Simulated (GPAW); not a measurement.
# Cl/Co(0001) in an electric field, part 2 of 2

How does Cl/Co(0001) screen a perpendicular field?

GPAW 26.7.0; GPAW, PAW setups; slab in vacuum, relaxation (the session's first sound run).

So far, dipole along the normal (e·Å): step 2 (relaxation) 0.0173; step 3 (the slab's potential) 0.0173; step 4 (field on) -0.0483.

### 5. In a field

File run.py:

```python
import json
import numpy as np
from ase import Atoms
from gpaw import GPAW, PW
from gpaw.external import ConstantElectricField

slab = Atoms(
    ['Co', 'Co', 'Co', 'Co', 'Cl'],
    positions=[
        [2.51000, 1.44915, 9.00000],
        [0.00000, 0.00000, 11.03561],
        [2.51000, 1.44915, 13.07316],
        [0.00000, -0.00000, 15.05456],
        [1.25500, 0.72457, 17.12338]],
    cell=[[2.51, 0.0, 0.0], [1.255, 2.17372, 0.0], [0.0, 0.0, 26.0124]],
    pbc=[True, True, False],
    magmoms=[1.7, 1.7, 1.7, 1.7, 0.0])

slab.calc = GPAW(mode=PW(400), xc='PBE', kpts={'size': (14, 14, 1), 'gamma': True},
                 occupations={'name': 'fermi-dirac', 'width': 0.1}, nbands='160%',
                 convergence={'density': 1e-05}, maxiter=200,
                 poissonsolver={'dipolelayer': 'xy'},
                 external=ConstantElectricField(-0.1, [0, 0, 1]),
                 symmetry={'tolerance': 1e-3}, txt='slab.txt')
result = {}
energy = slab.get_potential_energy()
fermi = slab.calc.get_fermi_level()
v = slab.calc.get_electrostatic_potential().mean((0, 1)) - fermi
n = slab.calc.get_pseudo_density().mean((0, 1))
L = slab.cell[2, 2]
z = np.arange(len(v)) * L / len(v)
low, high = slab.positions[:, 2].min(), slab.positions[:, 2].max()
below, above = np.interp([low - 6.8, high + 6.8], z, v)
slopes = [np.interp(x, z, np.gradient(v, z)) for x in (low - 6.8, high + 6.8)]
eps = np.array([[slab.calc.get_eigenvalues(k, s) for k in range(len(slab.calc.get_ibz_k_points()))]
                for s in range(slab.calc.get_number_of_spins())]) - fermi
top, bottom = eps[eps < 0].max(), eps[eps > 0].min()
dipole = slab.get_dipole_moment()[2]
print(f'energy {energy:.4f} eV, Fermi level {fermi:.4f} eV, dipole {dipole:.5f} e A')
print(f'potential 6.8 A off the faces, from the Fermi level: lower {below:.4f} eV, upper {above:.4f} eV')
print(f'slope of the potential there: lower {slopes[0]:.5f}, upper {slopes[1]:.5f} eV/A')
print(f'nearest levels on the mesh: {top:.4f} and {bottom:.4f} eV')
print('magnetic moment', round(slab.get_magnetic_moment(), 3))
result.update(energy=energy, fermi=fermi, dipole=dipole, below=below, above=above, slopes=slopes, edges=[top, bottom],
              z=z.tolist(), v=v.tolist(), n=n.tolist(), positions=slab.positions.tolist(),
              forces=slab.get_forces(apply_constraint=False).tolist(), moments=slab.get_magnetic_moments().tolist())
json.dump(result, open('result.json', 'w'))
```

On the command line:

```bash
$ OMP_NUM_THREADS=1 OPENBLAS_NUM_THREADS=1 python run.py
```

Log:

```text
energy -31.3420 eV, Fermi level 1.5075 eV, dipole -0.01556 e A
potential 6.8 A off the faces, from the Fermi level: lower 4.4256 eV, upper 4.9418 eV
slope of the potential there: lower -0.00023, upper 0.00013 eV/A
nearest levels on the mesh: -0.0004 and 0.0039 eV
magnetic moment 6.847
```

It took 17 min on 1 thread of Arm Neoverse V2, shared host; peak memory 0.59 GiB.

This step gave:

```
dipole along the normal                                         : -0.01556 e·Å
levels nearest the Fermi level on the mesh                      : -4.16e-4, 0.003861 eV from the Fermi level
site moments                                                    : 1.801, 1.746, 1.698, 1.753, 0.04678 μB
potential below the slab, the applied field's own ramp left out : 4.426 eV from the Fermi level
potential above the slab, the applied field's own ramp left out : 4.942 eV from the Fermi level
```

The electrostatic potential energy of an electron (without an applied field's), less the Fermi level, planar mean oscillates, so the rows of the table below give means over windows of 2.06 Å about each position, cut where the curve ends. Its maxima inside the range that stand out by 2 % of the span (Å: eV): 10.0: -1.04, 12.0: -0.798, 14.1: -0.994, 16.1: -0.885. Its minima: 9.0: -24.1, 11.1: -24.0, 13.1: -23.7, 15.1: -23.9, 17.1: -32.8.

Table of electrostatic potential energy of an electron (without an applied field's), less the Fermi level, planar mean by z; means over each step:

```
z (Å)  electrostatic potential energy of an electron (without an applied field's), less the Fermi level, planar mean (eV)
 1.03                                                                                                                4.45
 3.09                                                                                                                4.43
 5.15                                                                                                                4.42
 7.21                                                                                                                3.09
 9.27                                                                                                               -10.6
11.33                                                                                                               -10.5
13.39                                                                                                               -10.4
15.45                                                                                                               -10.5
17.51                                                                                                               -11.2
19.57                                                                                                                4.85
21.63                                                                                                                4.94
23.69                                                                                                                4.94
25.75                                                                                                                4.92
```

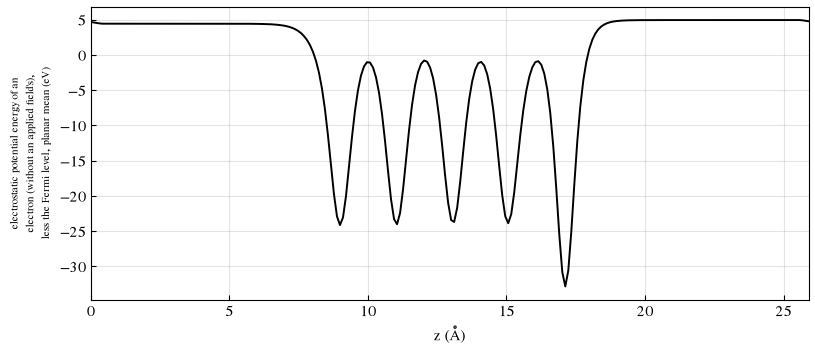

Electrostatic potential energy of an electron (without an applied field's), less the Fermi level, planar mean, plotted against z.

Force by atom:

```csv
atom,x (eV/Å),y (eV/Å),z (eV/Å),size
Co1,0.000,0.000,0.437,0.437
Co2,0.000,0.000,-0.433,0.433
Co3,0.000,0.000,0.013,0.013
Co4,0.000,0.000,-0.031,0.031
Cl5,0.000,0.000,0.015,0.015
```

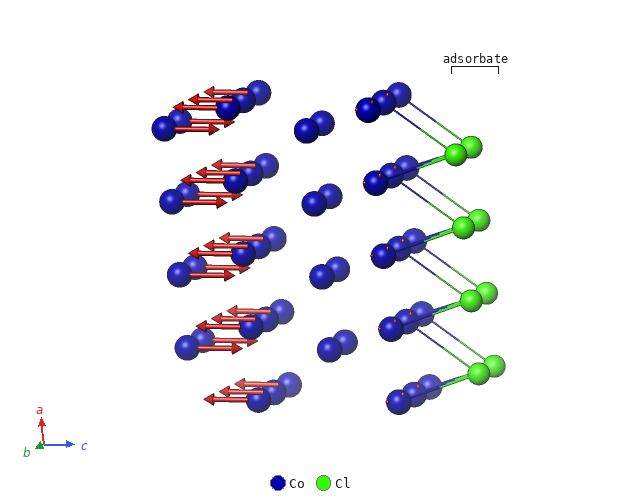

Force as arrows, the longest 0.437 eV/Å. Bonds to atoms that aren't drawn are left out. 4×2×1 cells are drawn. Some periodic images of atoms are drawn too.

The dipole is now -0.0156 e Å, against 0.017 in the run without a field.

### 6. Field on

run.py: that of step 5 with these lines changed.

```diff
@@ -22,3 +22,3 @@
                  poissonsolver={'dipolelayer': 'xy'},
-                 external=ConstantElectricField(-0.1, [0, 0, 1]),
+                 external=ConstantElectricField(-0.05, [0, 0, 1]),
                  symmetry={'tolerance': 1e-3}, txt='slab.txt')
```

Log:

```text
energy -31.3416 eV, Fermi level 1.4996 eV, dipole 0.00082 e A
potential 6.8 A off the faces, from the Fermi level: lower 4.7105 eV, upper 4.6835 eV
slope of the potential there: lower -0.00023, upper 0.00013 eV/A
nearest levels on the mesh: -0.0004 and 0.0038 eV
magnetic moment 6.847
```

Run time: 16 min. Hardware: 1 thread; peak memory 0.6 GiB.

### 7. In a field

run.py: that of step 6 with these lines changed.

```diff
@@ -22,3 +22,3 @@
                  poissonsolver={'dipolelayer': 'xy'},
-                 external=ConstantElectricField(-0.05, [0, 0, 1]),
+                 external=ConstantElectricField(0.05, [0, 0, 1]),
                  symmetry={'tolerance': 1e-3}, txt='slab.txt')
```

Log:

```text
energy -31.3433 eV, Fermi level 1.4831 eV, dipole 0.03356 e A
potential 6.8 A off the faces, from the Fermi level: lower 5.2814 eV, upper 4.1684 eV
slope of the potential there: lower -0.00024, upper 0.00013 eV/A
nearest levels on the mesh: -0.0003 and 0.0037 eV
magnetic moment 6.845
```

Wall time 17 min (1 thread); peak memory 0.59 GiB.

The electrostatic potential energy of an electron (without an applied field's), less the Fermi level, planar mean oscillates, so the rows of the table below give means over windows of 2.06 Å about each position, cut where the curve ends. Its maxima inside the range that stand out by 2 % of the span (Å: eV): 10.0: -0.581, 12.0: -0.651, 14.1: -1.16, 16.1: -1.35. Its minima: 9.0: -23.5, 11.1: -23.7, 13.1: -23.7, 15.1: -24.2, 17.1: -33.5.

Electrostatic potential energy of an electron (without an applied field's), less the Fermi level, planar mean against z; means over each step:

```
z (Å)  electrostatic potential energy of an electron (without an applied field's), less the Fermi level, planar mean (eV)
 1.03                                                                                                                5.23
 3.09                                                                                                                5.28
 5.15                                                                                                                5.27
 7.21                                                                                                                3.91
 9.27                                                                                                               -10.0
11.33                                                                                                               -10.2
13.39                                                                                                               -10.5
15.45                                                                                                               -10.9
17.51                                                                                                               -11.9
19.57                                                                                                                4.08
21.63                                                                                                                4.17
23.69                                                                                                                4.17
25.75                                                                                                                4.21
```

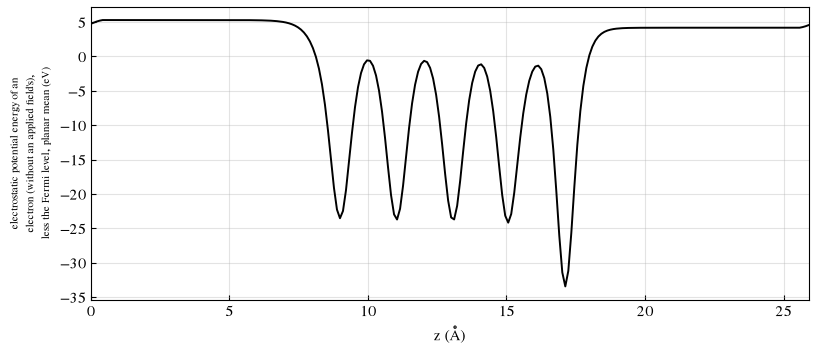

Electrostatic potential energy of an electron (without an applied field's), less the Fermi level, planar mean against z.

### 8. In a field

run.py: that of step 7 with these lines changed.

```diff
@@ -22,3 +22,3 @@
                  poissonsolver={'dipolelayer': 'xy'},
-                 external=ConstantElectricField(0.05, [0, 0, 1]),
+                 external=ConstantElectricField(0.1, [0, 0, 1]),
                  symmetry={'tolerance': 1e-3}, txt='slab.txt')
```

Log:

```text
energy -31.3454 eV, Fermi level 1.4744 eV, dipole 0.04998 e A
potential 6.8 A off the faces, from the Fermi level: lower 5.5682 eV, upper 3.9108 eV
slope of the potential there: lower -0.00024, upper 0.00013 eV/A
nearest levels on the mesh: -0.0003 and 0.0035 eV
magnetic moment 6.845
```

Run time: 20 min. Hardware: 1 thread; peak memory 0.59 GiB.

The electrostatic potential energy of an electron (without an applied field's), less the Fermi level, planar mean oscillates, so the rows of the table below give means over windows of 2.06 Å about each position, cut where the curve ends. Its maxima inside the range that stand out by 2 % of the span (Å: eV): 0.4: 5.57, 10.0: -0.429, 12.0: -0.602, 14.1: -1.21, 16.1: -1.51. Its minima: 9.0: -23.3, 11.1: -23.6, 13.1: -23.7, 15.1: -24.3, 17.1: -33.7.

Electrostatic potential energy of an electron (without an applied field's), less the Fermi level, planar mean against z; means over each step:

```csv
z (Å),"electrostatic potential energy of an electron (without an applied field's), less the Fermi level, planar mean (eV)"
1.03,5.49
3.09,5.57
5.15,5.56
7.21,4.18
9.27,-9.84
11.33,-10.1
13.39,-10.5
15.45,-11.0
17.51,-12.1
19.57,3.82
21.63,3.91
23.69,3.91
25.75,3.98
```

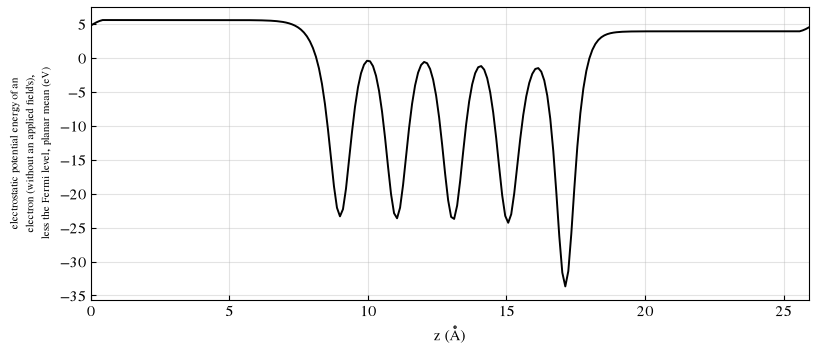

Electrostatic potential energy of an electron (without an applied field's), less the Fermi level, planar mean against z.

The dipole is now 0.0500 e Å, against 0.017 in the run without a field.

### 9. In a field

run.py: that of step 8 with these lines changed.

```diff
@@ -22,3 +22,3 @@
                  poissonsolver={'dipolelayer': 'xy'},
-                 external=ConstantElectricField(0.1, [0, 0, 1]),
+                 external=ConstantElectricField(0.2, [0, 0, 1]),
                  symmetry={'tolerance': 1e-3}, txt='slab.txt')
```

Log:

```text
energy -31.3520 eV, Fermi level 1.4572 eV, dipole 0.08278 e A
potential 6.8 A off the faces, from the Fermi level: lower 6.1415 eV, upper 3.3961 eV
slope of the potential there: lower -0.00024, upper 0.00013 eV/A
nearest levels on the mesh: -0.0000 and 0.0020 eV
magnetic moment 6.844
```

The job ended after 18 min (1 thread; peak memory 0.59 GiB).

The dipole is now 0.0828 e Å, against 0.017 in the run without a field.

### 10. In a field

run.py: that of step 9 with these lines changed.

```diff
@@ -22,3 +22,3 @@
                  poissonsolver={'dipolelayer': 'xy'},
-                 external=ConstantElectricField(0.2, [0, 0, 1]),
+                 external=ConstantElectricField(0.3, [0, 0, 1]),
                  symmetry={'tolerance': 1e-3}, txt='slab.txt')
```

Log:

```text
energy -31.3618 eV, Fermi level 1.4386 eV, dipole 0.11563 e A
potential 6.8 A off the faces, from the Fermi level: lower 6.7180 eV, upper 2.8831 eV
slope of the potential there: lower -0.00025, upper 0.00013 eV/A
nearest levels on the mesh: -0.0000 and 0.0033 eV
magnetic moment 6.843
```

It took 20 min on 1 thread; peak memory 0.59 GiB.

The electrostatic potential energy of an electron (without an applied field's), less the Fermi level, planar mean oscillates, so the rows of the table below give means over windows of 2.06 Å about each position, cut where the curve ends. Its maxima inside the range that stand out by 2 % of the span (Å: eV): 0.4: 6.72, 10.0: 0.178, 12.0: -0.406, 14.1: -1.43, 16.1: -2.13. Its minima: 9.0: -22.5, 11.1: -23.2, 13.1: -23.7, 15.1: -24.7, 17.1: -34.5.

The electrostatic potential energy of an electron (without an applied field's), less the Fermi level, planar mean by z; means over each step:

```csv
z (Å),"electrostatic potential energy of an electron (without an applied field's), less the Fermi level, planar mean (eV)"
1.03,6.54
3.09,6.72
5.15,6.71
7.21,5.26
9.27,-9.09
11.33,-9.81
13.39,-10.6
15.45,-11.5
17.51,-13.0
19.57,2.80
21.63,2.88
23.69,2.88
25.75,3.04
```

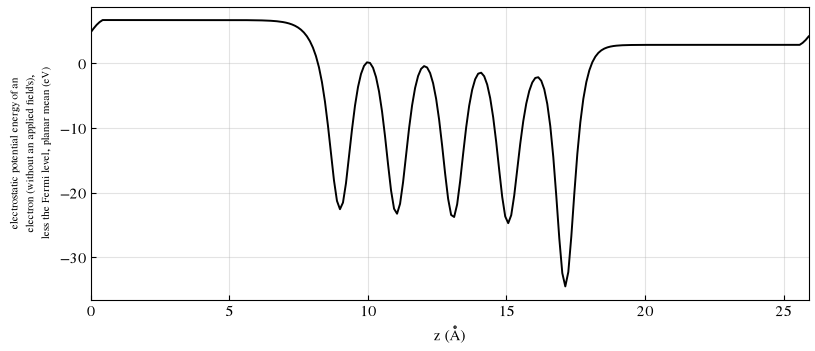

Electrostatic potential energy of an electron (without an applied field's), less the Fermi level, planar mean against z.

The dipole is now 0.116 e Å, against 0.017 in the run without a field.

### 11. The series

The members are put on one axis.

This step: induced dipole against applied field (GPAW 26.7.0).

Table of dipole along the normal by field:

| field (V/Å) | dipole along the normal (e·Å) |
| --- | --- |
| -0.200 | -0.0483 |
| -0.100 | -0.0156 |
| -0.050 | 8.2e-4 |
| 0.000 | 0.0173 |
| 0.050 | 0.0336 |
| 0.100 | 0.0500 |
| 0.200 | 0.0828 |
| 0.300 | 0.116 |

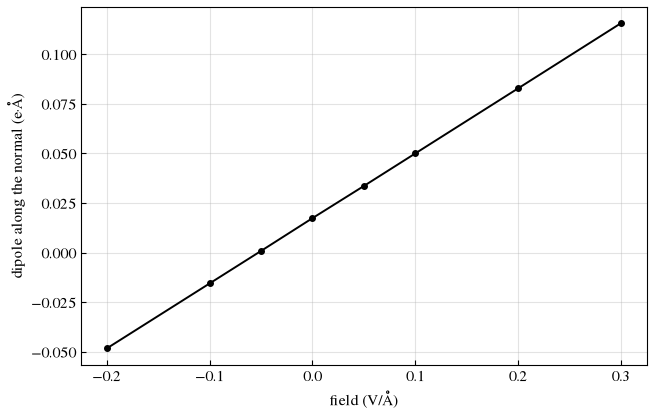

Dipole along the normal against field.

### 12. A changed run

One more run, with changed settings.

This step: GPAW, PAW setups; slab in vacuum (GPAW 26.7.0).

run.py: that of step 10 with these lines changed.

```diff
@@ -4,3 +4,2 @@
 from gpaw import GPAW, PW
-from gpaw.external import ConstantElectricField
 
@@ -18,7 +17,6 @@
 
-slab.calc = GPAW(mode=PW(400), xc='PBE', kpts={'size': (14, 14, 1), 'gamma': True},
+slab.calc = GPAW(mode=PW(400), xc='PBE', kpts={'size': (1, 1, 1), 'gamma': True},
                  occupations={'name': 'fermi-dirac', 'width': 0.1}, nbands='160%',
-                 convergence={'density': 1e-05}, maxiter=200,
+                 convergence={'density': 1e-05}, maxiter=75,
                  poissonsolver={'dipolelayer': 'xy'},
-                 external=ConstantElectricField(0.3, [0, 0, 1]),
                  symmetry={'tolerance': 1e-3}, txt='slab.txt')
```

Log:

```text
gpaw.KohnShamConvergenceError
```

Elapsed: 28 s, on 1 thread; peak memory 0.17 GiB.

The run stopped without converging, so none of its numbers is a property of the system.

The fault put into the input: one k-point, under a cap of 75 iterations, which ended the run (kpts = [1, 1]).

### 13. Outcome

```yaml
work_function_upper_and_lower_face: 4.426 and 4.996 eV
dipole_along_the_normal: 0.0173 e Å
induced_dipole_per_field: 0.328 e Å per V/Å
out_of_plane_polarisability_per_area_alpha_eps_0_a: 10.9 Å
```

In words: The field induces 0.328 e Å per V/Å, a polarisable thickness α/(ε0 A) of 10.9 Å beside 8.12 Å between the outermost nuclei. A perfect conductor would give the distance between its two image planes; a dielectric of thickness t gives t(1 - 1/ε). The two faces differ by 0.57 eV, the step that the slab's dipole makes (e p/(ε0 A) gives 0.57 eV), so the dipole layer is needed. The induced dipole is linear in the field over this range. The cell of 5.46 Å² holds one Cl, started on one chosen site; other sites and coverages weren't tried. One magnetic start was tried; another order may lie lower. The in-plane lattice was kept as typed, which isn't the functional's own and leaves some strain; spin-orbit coupling and temperature are left out.

[Logs are printed without paths, hosts, clocks, repeated set-up lines and the standing remarks that a program may print on its own settings, such as how far it seeks lower states.]

[Hosts, paths, dates, database ids (printed as entryN), source tags and the programs' standing remarks are cut or masked in the printed files.]
